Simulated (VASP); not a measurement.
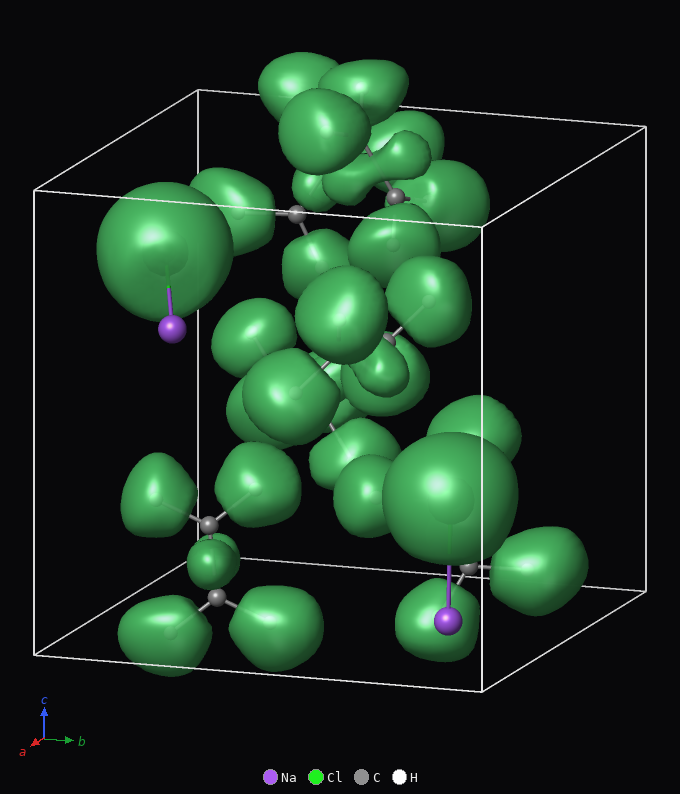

*NaH₁₂C₆Cl (amorphous cell). Isosurface of the electron localisation function at 0.75 (green), seen slightly off an axis. Only the valence region is drawn (cores and ρ < 0.01 e/Å³ removed). Sticks mark near contacts.*

Not relaxed (largest force 0.8 eV/Å).

Theory: VASP Kohn-Sham DFT of a periodic cell, PBE with D3(BJ), VASP PAW PBE potentials, recommended (VASP).

Core electrons are frozen (PAW), and the valence fields are smoothed inside the atomic spheres.

> Identify the bonds, lone pairs and shells in this picture.

At this value the surface marks out six regions between bonded C–C atoms (shared pairs), 24 regions around hydrogen nuclei and two regions wrapped around Cl (the valence shell of each), counted in one cell of 40 atoms. Any copies at cell faces, edges or corners count once. Along the contacts the grid gives the following. C–H (1.08 Å): the ELF climbs to about 1 towards the hydrogen, as it does in any bond to H; a covalent bond by its length. C–C (1.33 Å): the ELF peaks at about 0.90 between the atoms (inside overlapping PAW spheres, so only a guide) (a multiple bond).

> Does the calculation make it a metal, or give it a gap?

It is gapped, with a Kohn–Sham gap of 3.0 eV at the Γ point, the only k-point used.

Cost: the PBE+D3(BJ) single point behind this (40 atoms in its input) needed 1.7 min of wall time on one MPI rank of Intel Xeon 6975P-C (Granite Rapids). Launch command: `mpirun -np 1 vasp_gam > vasp.out`. The host was shared, so the time is rough.
